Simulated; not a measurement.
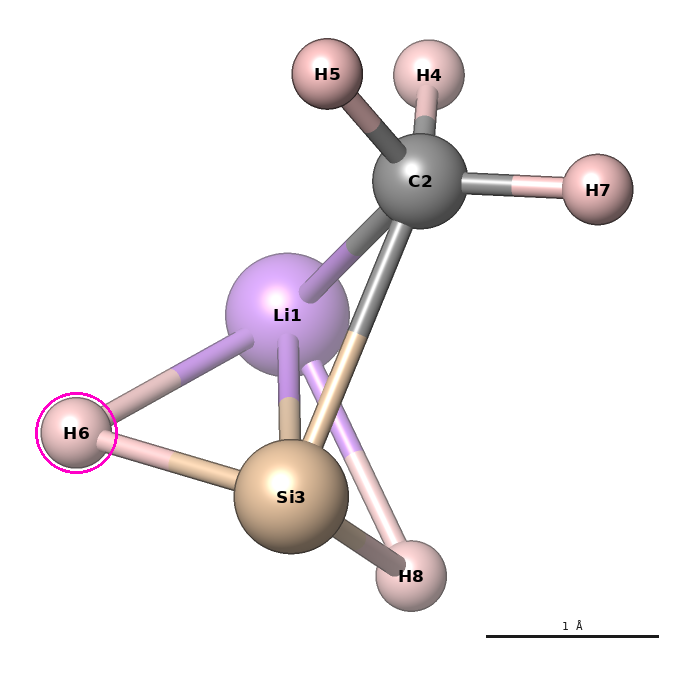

Orthographic view. Distant atoms are faded towards the background colour. The computed structure is the end point of a PBE0-D4/def2-TZVP optimisation. No frequency run is at hand to confirm it as a minimum.

### Which atoms are bonded to the circled atom?

The circled atom is H6; it is bonded to Li1, Si3.

### Of Si3 and H8, which is nearer the viewer?

Si3; the bond to H8 points away from the viewer, so it looks shorter than its 1.58 Å.

### Which atom is farthest from the viewer?

Li1, 1.5 Å behind the mean position.

The PBE0-D4/def2-TZVP run behind this (8 atoms in its input) took 28 s of wall time on 2 threads of AMD EPYC 7571. The host was shared, so the time is rough. The program was a development build.
